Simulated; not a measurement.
# Atomic calculation for Rg

System: atomic roentgenium (Rg) in the configuration [Rn] 5f14 6d10 7s1.
Method: Dirac Kohn-Sham, PBE, spin-unpolarised, spherical densities, point nucleus (the in-house radial solver).

**The program's output**
```
1s1/2   1   2.0000       -6914.82181238
2s1/2   1   2.0000       -1398.79432135
2p1/2   1   2.0000       -1353.93917881
2p3/2   1   4.0000        -973.35289654
3s1/2   1   2.0000        -373.19343940
3p1/2   1   2.0000        -353.42933672
3p3/2   1   4.0000        -261.55914110
3d3/2   1   4.0000        -233.89921910
3d5/2   1   6.0000        -218.12711689
4s1/2   1   2.0000        -105.73913370
4p1/2   1   2.0000         -96.50291778
4p3/2   1   4.0000         -70.43790607
4d3/2   1   4.0000         -57.03232692
4d5/2   1   6.0000         -52.81116074
4f5/2   1   6.0000         -35.20719757
4f7/2   1   8.0000         -33.97078645
5s1/2   1   2.0000         -26.95203860
5p1/2   1   2.0000         -22.93759813
5p3/2   1   4.0000         -15.54702450
5d3/2   1   4.0000          -9.97368534
5d5/2   1   6.0000          -8.92940466
5f5/2   1   6.0000          -2.40226151
5f7/2   1   8.0000          -2.18855188
6s1/2   1   2.0000          -4.64020056
6p1/2   1   2.0000          -3.24442551
6p3/2   1   4.0000          -1.76718682
6d3/2   1   4.0000          -0.29894495
6d5/2   1   6.0000          -0.19907478
7s1/2   1   1.0000          -0.31433885
Etot -46346.53894252057
Ekin 67042.92026073858
Encl -129256.86571324477
Eh 16560.672234508515
Exc -693.2657245228982
err 1.5825517306597222e-09
it 15
```

**Orbitals**

```tsv
orbital	occupation	energy (eV)	⟨r⟩ (bohr)	outer maximum (bohr)
1s	2	−188161.9	0.009897	0.00533
2s	2	−38063.1	0.04070	0.0350
2p1/2	2	−36842.6	0.03180	0.0231
2p3/2	4	−26486.3	0.04509	0.0350
3s	2	−10155.1	0.1080	0.101
3p1/2	2	−9617.3	0.1002	0.0921
3p3/2	4	−7117.4	0.1239	0.115
3d3/2	4	−6364.7	0.1056	0.0871
3d5/2	6	−5935.5	0.1121	0.0928
4s	2	−2877.3	0.2320	0.224
4p1/2	2	−2626.0	0.2282	0.219
4p3/2	4	−1916.7	0.2716	0.261
4d3/2	4	−1551.9	0.2631	0.247
4d5/2	6	−1437.1	0.2746	0.258
4f5/2	6	−958.037	0.2540	0.211
4f7/2	8	−924.392	0.2594	0.216
5s	2	−733.402	0.4604	0.447
5p1/2	2	−624.164	0.4696	0.452
5p3/2	4	−423.056	0.5553	0.532
5d3/2	4	−271.398	0.5889	0.551
5d5/2	6	−242.981	0.6148	0.574
6s	2	−126.266	0.9499	0.890
6p1/2	2	−88.285	1.022	0.940
5f5/2	6	−65.369	0.7236	0.621
5f7/2	8	−59.554	0.7414	0.634
6p3/2	4	−48.088	1.267	1.14
7s	1	−8.554	2.558	2.15
6d3/2	4	−8.135	1.762	1.40
6d5/2	6	−5.417	1.946	1.49
```

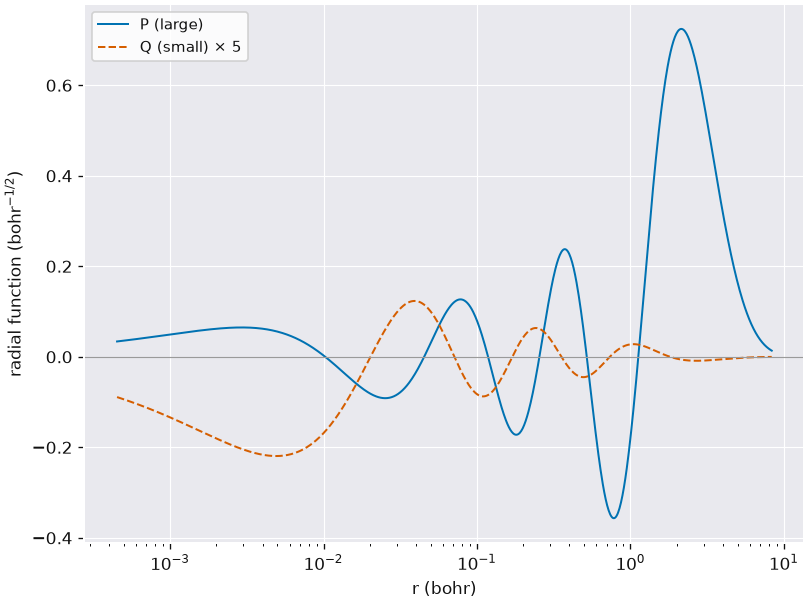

Figure 1. The large and small radial components of one occupied spinor. It is 7s1/2. The spinor has κ = −1: the large component has l = 0 and 6 radial nodes (r = 0.0102, 0.0452, 0.118, 0.255, 0.519 and 1.13 bohr), the small one has l = 1. The small component carries 0.0097 % of the norm; ⟨r⟩ = 2.56 bohr and the eigenvalue is −8.55 eV. The nodes of P give n − l − 1 and its extent picks the shell; Q has as many nodes as P for κ < 0 and one more for κ > 0.

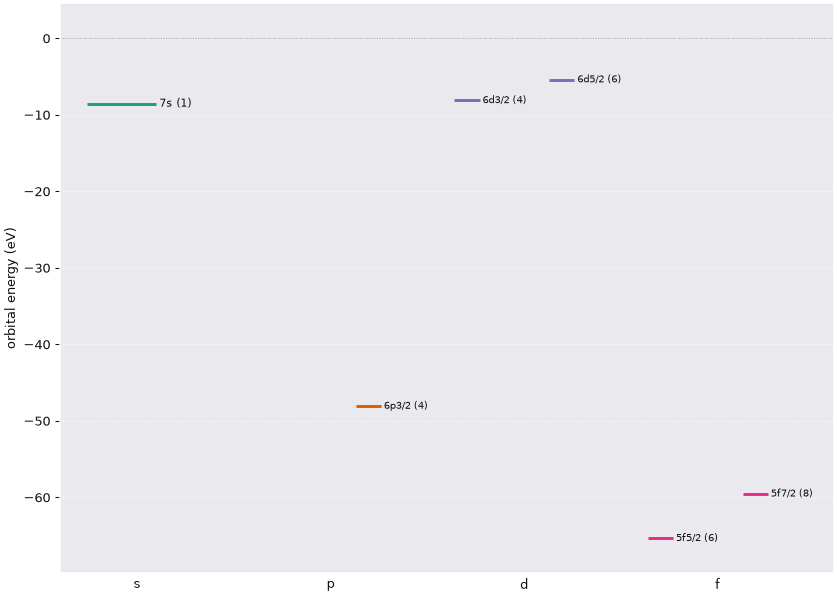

Figure 2. The outer levels are drawn by angular momentum (occupations in brackets, the lower j at the left of each column). The highest occupied level is 6d5/2 at −5.42 eV. From the top down the occupied levels run 6d5/2 (−5.42 eV), 6d3/2 (−8.13 eV), 7s (−8.55 eV), 6p3/2 (−48.1 eV), 5f7/2 (−59.6 eV), 5f5/2 (−65.4 eV). Spin-orbit splittings: 6d 2.72 eV, 5f 5.82 eV. The open 7s shell lies under a filled one.

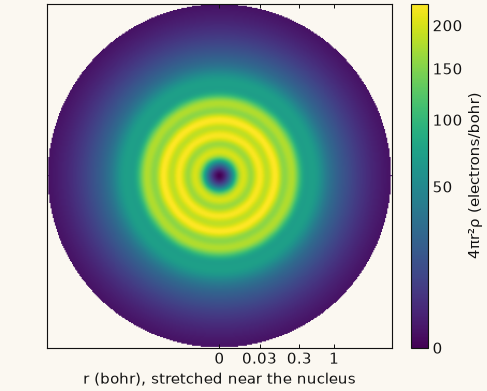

Figure 3. The radial density 4πr²ρ as a disc about the nucleus, with the radius drawn as r to the power 0.3. There are 5 maxima, at r = 0.00560, 0.0310, 0.0900, 0.213 and 0.494 bohr, parted by minima at 0.0135, 0.0548, 0.156 and 0.421 bohr, inside which lie 2.2, 10.6, 30.4 and 63.6 electrons. The outermost maximum rises little above the minimum before it. The configuration has 7 principal shells, so not every shell has a maximum of its own.

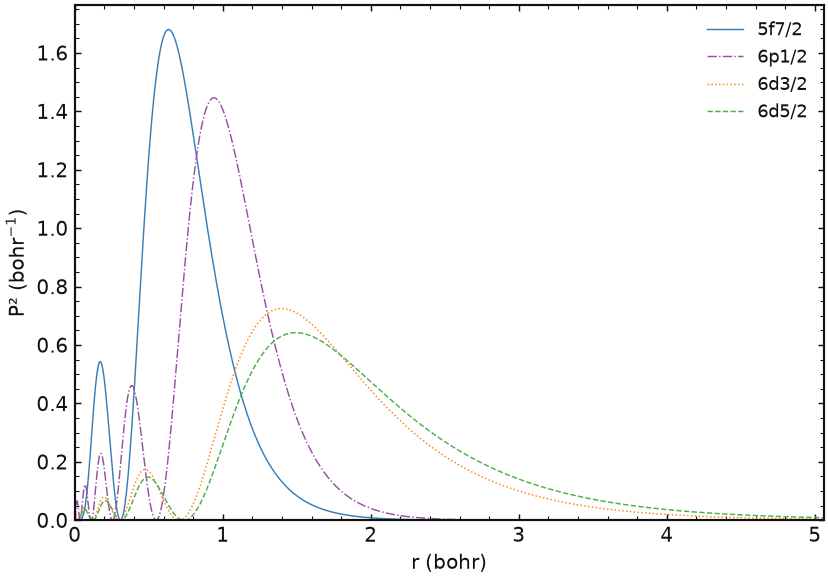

Figure 4. The radial probability densities P² (large components) of 6d3/2, 5f7/2, 6d5/2 and 6p1/2. 5f7/2: outer maximum at 0.634 bohr, ⟨r⟩ = 0.741 bohr, 1 node, eigenvalue −59.6 eV; 6p1/2: outer maximum at 0.940 bohr, ⟨r⟩ = 1.02 bohr, 4 nodes, eigenvalue −88.3 eV; 6d3/2: outer maximum at 1.40 bohr, ⟨r⟩ = 1.76 bohr, 3 nodes, eigenvalue −8.13 eV; 6d5/2: outer maximum at 1.49 bohr, ⟨r⟩ = 1.95 bohr, 3 nodes, eigenvalue −5.42 eV. The innermost lobes are too small to be seen at this scale.

**Input**
```
Z 111
configuration [Rn] 5f14 6d10 7s1
relativity Dirac
functional pbe,pbe
spin unpolarised
j_filling energy
nucleus point
c 137.035999084
```

Energies in input and log are in hartree, lengths in bohr.

**Results in brief**

| quantity | value |
| --- | --- |
| outcome | converged |
| total energy | −46346.5389 hartree |
| kinetic energy | 67042.9203 hartree |
| electron–nucleus energy | −129256.8657 hartree |
| Hartree energy | 16560.6722 hartree |
| exchange–correlation energy | −693.265725 hartree |
| radius at density 0.001 e/bohr³ | 4.37 bohr |
| SCF iterations | 15 |
| hardware | 1 CPU thread, shared host |

Run time: the run behind this took 0.26 s of wall time on one thread (processor not recorded).
